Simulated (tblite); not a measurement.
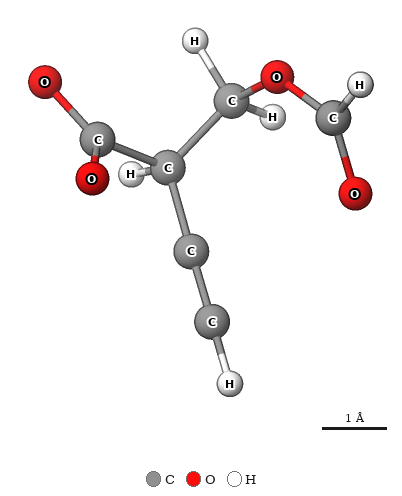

The structure as given in the input (ball-and-stick view, seen at a tilt).

Run report: C6H5O4 (charge −1), geometry relaxation (part 1 of 2)

System: C6H5O4, charge −1.
Method: GFN2-xTB geometry optimisation, gas phase (tblite 0.8.0).

It belongs to a series of runs on one base structure; here: H on C replaced by ethynyl.

**Input file**
```
{"job": {"kind": "relax", "xc": "GFN2-xTB", "basis": "xTB"}, "charge": -1, "multiplicity": 1}
C      0.678300     2.278900    -0.783500
C     -0.021400     1.428400    -0.306100
C     -0.842200     0.416900     0.283600
C     -0.264100    -0.634200     1.106100
O      0.652500    -1.465300     0.534400
C      1.883900    -1.275800     0.002300
O      2.439200    -0.156100    -0.002200
C     -1.645900    -0.164300    -0.847300
O     -2.732900    -0.770000    -0.647900
O     -1.143600    -0.026700    -2.136800
H      1.289100     3.030500    -1.208000
H     -1.661700     0.941900     0.897600
H     -1.138800    -1.307000     1.431300
H      0.091600    -0.174500     2.075500
H      2.411500    -2.114800    -0.421000
```

The first line tells a small driver script what to run in tblite; the rest is the geometry in Å.

Run as:
```bash
OMP_NUM_THREADS=1 python <driver script> task.json out
```

**The program's output**
```
step      E/eV     max force
  0    -864.49247    7.552
  1    -865.63594    5.280
  2    -865.70816    3.573
  3    -865.82836    2.418
  4    -865.85236    2.354
  5    -865.92200    1.109
  6    -865.94719    0.961
  7    -865.98070    0.429
  8    -866.01016    0.279
  9    -866.01638    0.258
 10    -866.02674    0.271
 11    -866.03267    0.261
 12    -866.04700    0.334
 13    -866.06240    0.419
 14    -866.08005    0.468
 15    -866.09849    0.369
 16    -866.11538    0.314
 17    -866.13003    0.305
 18    -866.14148    0.224
 19    -866.14699    0.298
 20    -866.15288    0.310
 21    -866.15885    0.247
 22    -866.17101    0.279
 23    -866.17455    0.287
 24    -866.17984    0.212
 25    -866.18406    0.192
 26    -866.18976    0.215
 27    -866.19428    0.180
 28    -866.19753    0.188
 29    -866.19922    0.364
 30    -866.20176    0.163
 31    -866.20371    0.134
 32    -866.20642    0.140
 33    -866.20828    0.139
 34    -866.21055    0.113
 35    -866.21178    0.072
 36    -866.21247    0.056
 37    -866.21295    0.047
 38    -866.21338    0.051
 39    -866.21376    0.051
 40    -866.21416    0.054
 41    -866.21461    0.061
 42    -866.21510    0.071
 43    -866.21569    0.056
 44    -866.21640    0.072
 45    -866.21705    0.086
 46    -866.21778    0.072
 47    -866.21848    0.069
 48    -866.21910    0.071
 49    -866.21967    0.079
 50    -866.22029    0.080
 51    -866.22110    0.104
 52    -866.22210    0.089
 53    -866.22299    0.067
 54    -866.22350    0.057
 55    -866.22393    0.045
 56    -866.22446    0.075
 57    -866.22524    0.101
 58    -866.22633    0.125
 59    -866.22775    0.151
 60    -866.22927    0.141
 61    -866.23097    0.107
 62    -866.23292    0.109
 63    -866.23442    0.123
 64    -866.23490    0.223
 65    -866.23586    0.054
 66    -866.23642    0.046
 67    -866.23738    0.061
 68    -866.23810    0.066
 69    -866.23907    0.152
 70    -866.23996    0.179
 71    -866.24137    0.212
 72    -866.24284    0.126
 73    -866.24410    0.087
 74    -866.24498    0.087
 75    -866.24588    0.192
 76    -866.24693    0.143
 77    -866.24840    0.088
 78    -866.25008    0.107
 79    -866.25049    0.048
 80    -866.25095    0.052
 81    -866.25128    0.054
 82    -866.25150    0.044
 83    -866.25177    0.056
 84    -866.25193    0.037
 85    -866.25216    0.064
 86    -866.25250    0.076
 87    -866.25320    0.131
 88    -866.25393    0.129
 89    -866.25484    0.135
 90    -866.25605    0.120
 91    -866.25768    0.107
 92    -866.25783    0.390
 93    -866.25991    0.110
 94    -866.26124    0.081
 95    -866.26418    0.209
 96    -866.26558    0.177
 97    -866.26701    0.128
 98    -866.26764    0.110
 99    -866.26805    0.214
100    -866.26824    0.142
101    -866.26904    0.133
102    -866.26946    0.157
103    -866.27007    0.163
104    -866.27059    0.121
105    -866.27111    0.102
106    -866.27153    0.065
107    -866.27187    0.131
108    -866.27253    0.114
109    -866.27347    0.077
110    -866.27458    0.178
111    -866.27436    0.188
112    -866.27521    0.039
113    -866.27533    0.070
114    -866.27547    0.075
115    -866.27569    0.034
116    -866.27594    0.049
117    -866.27631    0.031
118    -866.27651    0.027
119    -866.27660    0.033
120    -866.27667    0.040
121    -866.27678    0.039
122    -866.27711    0.048
123    -866.27726    0.038
124    -866.27746    0.039
125    -866.27759    0.030
126    -866.27777    0.034
127    -866.27795    0.040
128    -866.27803    0.075
129    -866.27817    0.037
130    -866.27826    0.020
131    -866.27837    0.019
132    -866.27850    0.021
133    -866.27867    0.055
134    -866.27882    0.040
135    -866.27905    0.039
136    -866.27929    0.037
137    -866.27854    0.356
138    -866.27973    0.096
139    -866.28007    0.067
140    -866.27532    0.647
141    -866.28048    0.052
142    -866.28079    0.046
143    -866.27904    0.392
144    -866.28154    0.026
145    -866.28194    0.029
146    -866.27952    0.441
147    -866.28251    0.037
148    -866.28284    0.049
149    -866.28134    0.389
150    -866.28349    0.057
151    -866.28385    0.065
152    -866.28299    0.367
153    -866.28459    0.060
154    -866.28494    0.071
155    -866.28424    0.338
156    -866.28571    0.082
157    -866.28602    0.089
158    -866.28592    0.316
159    -866.28682    0.087
160    -866.28714    0.104
161    -866.28450    0.503
162    -866.28799    0.089
163    -866.28853    0.106
164    -866.28485    0.628
165    -866.28970    0.105
166    -866.29059    0.105
167    -866.28728    0.730
168    -866.29250    0.105
169    -866.29382    0.140
170    -866.29166    0.703
171    -866.29693    0.185
172    -866.29860    0.171
173    -866.29659    0.850
174    -866.30239    0.100
175    -866.30377    0.130
176    -866.30477    0.334
177    -866.30624    0.157
178    -866.30677    0.092
179    -866.30821    0.155
180    -866.30925    0.140
181    -866.31089    0.087
182    -866.31166    0.113
183    -866.31183    0.182
184    -866.31258    0.078
185    -866.31301    0.059
186    -866.31352    0.083
187    -866.31401    0.062
188    -866.31458    0.078
189    -866.31562    0.079
190    -866.31701    0.109
191    -866.31785    0.101
192    -866.31980    0.276
193    -866.32189    0.208
194    -866.32540    0.193
195    -866.32888    0.249
196    -866.33117    0.229
197    -866.33637    0.250
198    -866.34106    0.326
199    -866.34764    0.379
200    -866.35215    0.619
201    -866.35549    0.295
202    -866.35909    0.266
203    -866.36289    0.290
204    -866.36596    0.438
205    -866.36957    0.359
206    -866.35514    1.343
207    -866.37371    0.367
208    -866.37350    0.442
209    -866.37820    0.159
210    -866.38006    0.282
211    -866.38256    0.207
212    -866.38465    0.733
213    -866.38732    0.341
214    -866.38913    0.278
215    -866.39141    0.286
216    -866.39251    0.208
217    -866.39410    0.127
218    -866.39526    0.258
219    -866.39589    0.275
220    -866.39695    0.100
221    -866.39752    0.119
222    -866.39819    0.155
223    -866.39889    0.086
224    -866.39923    0.081
225    -866.39980    0.064
226    -866.40005    0.063
227    -866.40023    0.048
228    -866.40047    0.058
229    -866.40075    0.036
230    -866.40092    0.069
231    -866.40103    0.025
232    -866.40112    0.034
233    -866.40131    0.032
234    -866.40146    0.036
235    -866.40160    0.024
236    -866.40169    0.040
237    -866.40178    0.028
238    -866.40185    0.019
239    -866.40192    0.026
240    -866.40197    0.029
241    -866.40204    0.026
242    -866.40210    0.023
243    -866.40217    0.025
244    -866.40223    0.024
245    -866.40230    0.025
246    -866.40235    0.024
247    -866.40239    0.021
248    -866.40241    0.013
249    -866.40243    0.013
250    -866.40246    0.016
251    -866.40249    0.020
252    -866.40253    0.021
253    -866.40257    0.018
254    -866.40261    0.015
255    -866.40266    0.016
256    -866.40271    0.018
257    -866.40277    0.020
258    -866.40283    0.019
259    -866.40289    0.019
260    -866.40294    0.040
261    -866.40301    0.031
262    -866.40310    0.022
263    -866.40323    0.021
264    -866.40327    0.019
265    -866.40332    0.018
266    -866.40337    0.024
267    -866.40341    0.017
268    -866.40344    0.016
269    -866.40346    0.008
```

**Trajectory as extended XYZ (Å, eV, eV/Å), 14 of the 270 frames kept, from step=0 to step=269**
```
15
Properties=species:S:1:pos:R:3:forces:R:3 step=0 energy=-864.49247
C     0.6783    2.2789   -0.7835   -0.0320   0.0560   0.1430
C    -0.0214    1.4284   -0.3061    1.0880   0.6660   0.0960
C    -0.8422    0.4169    0.2836   -2.2210   2.4110  -0.3930
C    -0.2641   -0.6342    1.1061   -0.7130  -0.1290   2.8570
O     0.6525   -1.4653    0.5344    2.4120  -2.9130  -1.4590
C     1.8839   -1.2758    0.0023   -0.4110   5.1270   1.0620
O     2.4392   -0.1561   -0.0022   -0.9440  -2.9270   0.0790
C    -1.6459   -0.1643   -0.8473   -0.4880  -1.4810  -7.3890
O    -2.7329   -0.7700   -0.6479    1.5230   0.9150   0.5360
O    -1.1436   -0.0267   -2.1368   -1.7610  -0.3970   5.6570
H     1.2891    3.0305   -1.2080   -0.2390  -0.2680   0.0510
H    -1.6617    0.9419    0.8976    0.9460  -0.4150  -0.2650
H    -1.1388   -1.3070    1.4313    1.0060   0.4390  -0.5280
H     0.0916   -0.1745    2.0755    0.3680  -0.3270  -0.4960
H     2.4115   -2.1148   -0.4210   -0.5360  -0.7580   0.0500
15
Properties=species:S:1:pos:R:3:forces:R:3 step=21 energy=-866.15885
C     0.7237    2.3542   -0.7262    0.0010  -0.0500  -0.0500
C     0.0440    1.4784   -0.2683   -0.0670  -0.0020  -0.0250
C    -0.8757    0.4930    0.2144   -0.0500  -0.0670   0.0200
C    -0.2505   -0.6029    1.0682    0.1060  -0.0700   0.0280
O     0.5418   -1.5290    0.3004   -0.0500   0.0230  -0.0040
C     1.7809   -1.1944    0.0688   -0.0430  -0.0460  -0.0590
O     2.3742   -0.2313    0.4653    0.2290  -0.0230   0.0890
C    -1.7019   -0.2963   -0.9742   -0.1120  -0.0480  -0.1690
O    -2.6956   -0.8676   -0.5310   -0.0550  -0.0280   0.1130
O    -1.2465   -0.2251   -2.1049    0.1070   0.0240  -0.1110
H     1.3511    3.0682   -1.1677    0.0430   0.0380   0.0260
H    -1.6626    0.9699    0.8042   -0.0180   0.0950   0.1180
H    -1.0489   -1.2033    1.5061   -0.0470  -0.0840  -0.0500
H     0.4002   -0.2115    1.8583    0.0190   0.1710   0.0920
H     2.2614   -1.9943   -0.5354   -0.0630   0.0660  -0.0170
15
Properties=species:S:1:pos:R:3:forces:R:3 step=41 energy=-866.21461
C     0.7328    2.3124   -0.7339    0.0060   0.0060  -0.0250
C    -0.0311    1.4949   -0.3010    0.0310  -0.0120  -0.0080
C    -0.9395    0.5082    0.1982    0.0040   0.0250   0.0090
C    -0.2351   -0.5482    1.0485    0.0050   0.0020  -0.0050
O     0.5522   -1.4091    0.2127   -0.0220  -0.0070  -0.0510
C     1.8312   -1.1987    0.1018   -0.0310  -0.0200  -0.0070
O     2.5349   -0.4646    0.7426    0.0410   0.0290   0.0310
C    -1.7566   -0.3348   -0.9791   -0.0080   0.0410   0.0230
O    -2.7348   -0.9073   -0.5058   -0.0120  -0.0220  -0.0560
O    -1.2912   -0.2833   -2.1067   -0.0420  -0.0070   0.0260
H     1.3929    3.0234   -1.1332    0.0010  -0.0040  -0.0100
H    -1.7188    0.9873    0.8006    0.0030  -0.0290   0.0330
H    -0.9882   -1.1925    1.5093    0.0060  -0.0160  -0.0030
H     0.4216   -0.1078    1.8108   -0.0070   0.0120   0.0140
H     2.2255   -1.8722   -0.6866    0.0260   0.0020   0.0300
15
Properties=species:S:1:pos:R:3:forces:R:3 step=62 energy=-866.23292
C     0.7209    2.2437   -0.8425   -0.0080   0.0190   0.0050
C    -0.0430    1.4652   -0.3434    0.0100   0.0030   0.0860
C    -0.9444    0.4969    0.2017   -0.0620  -0.0590  -0.0660
C    -0.2188   -0.5968    0.9824    0.0420  -0.0160  -0.0230
O     0.6506   -1.3491    0.1249    0.0420  -0.0220  -0.0290
C     1.9376   -1.1787    0.2129    0.0120  -0.0130  -0.0100
O     2.5709   -0.5274    1.0027   -0.0910  -0.0480  -0.0370
C    -1.8787   -0.2354   -0.9647   -0.0070   0.0180   0.0000
O    -2.8269   -0.8322   -0.4611    0.0000  -0.0570   0.0190
O    -1.5240   -0.0824   -2.1232   -0.0060  -0.0170   0.0510
H     1.3649    2.9406   -1.2882    0.0300   0.0080  -0.0230
H    -1.6709    0.9601    0.8790    0.0510   0.0720  -0.0210
H    -0.9532   -1.3095    1.3713   -0.0070   0.0300  -0.0390
H     0.3911   -0.1875    1.7979   -0.0240   0.0390   0.0710
H     2.4194   -1.7995   -0.5715    0.0180   0.0420   0.0160
15
Properties=species:S:1:pos:R:3:forces:R:3 step=83 energy=-866.25177
C     0.7486    2.1901   -0.9672    0.0020  -0.0050   0.0000
C    -0.0131    1.4311   -0.4345   -0.0010   0.0040   0.0080
C    -0.9267    0.5064    0.1653    0.0110   0.0030  -0.0150
C    -0.2121   -0.6428    0.8770   -0.0170   0.0040   0.0100
O     0.7726   -1.2422    0.0213   -0.0530  -0.0140  -0.0100
C     2.0273   -1.1423    0.3416    0.0050   0.0180  -0.0130
O     2.5206   -0.6710    1.3325    0.0320   0.0110   0.0310
C    -2.0134   -0.1765   -0.8886   -0.0040   0.0110   0.0090
O    -2.8145   -0.8888   -0.2861    0.0140  -0.0350  -0.0040
O    -1.8955    0.1084   -2.0692    0.0000   0.0370  -0.0030
H     1.3955    2.8614   -1.4497   -0.0020  -0.0190   0.0040
H    -1.5562    1.0209    0.9020    0.0150  -0.0220  -0.0160
H    -0.9580   -1.4155    1.0917   -0.0060  -0.0100   0.0160
H     0.2852   -0.3228    1.8020    0.0040   0.0200  -0.0110
H     2.6353   -1.6085   -0.4602    0.0000  -0.0050  -0.0070
15
Properties=species:S:1:pos:R:3:forces:R:3 step=103 energy=-866.27007
C     0.7925    2.1044   -1.0058    0.0280   0.0370  -0.0140
C    -0.0019    1.3972   -0.4511   -0.0160  -0.0230   0.0120
C    -0.9283    0.4995    0.1680   -0.0180  -0.0230  -0.0170
C    -0.2239   -0.6453    0.8948    0.0110  -0.0100  -0.0250
O     0.7744   -1.2355    0.0469   -0.0030  -0.0060   0.0030
C     2.0268   -1.1096    0.3678   -0.0060   0.0040   0.0040
O     2.5105   -0.6320    1.3609    0.0180   0.0170   0.0160
C    -2.0322   -0.1487   -0.8936    0.0010  -0.0100  -0.0850
O    -2.6100   -1.1228   -0.4138    0.0290   0.0780  -0.0280
O    -2.1513    0.4312   -1.9640   -0.0070  -0.0550   0.1530
H     1.4592    2.7448   -1.5023    0.0050  -0.0100   0.0000
H    -1.5509    1.0356    0.8937   -0.0090   0.0080   0.0090
H    -0.9753   -1.4211    1.0826    0.0110  -0.0100   0.0050
H     0.2597   -0.3277    1.8279   -0.0320   0.0090  -0.0310
H     2.6463   -1.5620   -0.4339   -0.0120  -0.0060  -0.0010
```

The GFN2-xTB geometry optimisation behind this (15 atoms in its input) took 1.8 s on one thread of Arm Neoverse V1, with a peak memory of 0.18 GiB. The host was shared, so the time is rough.
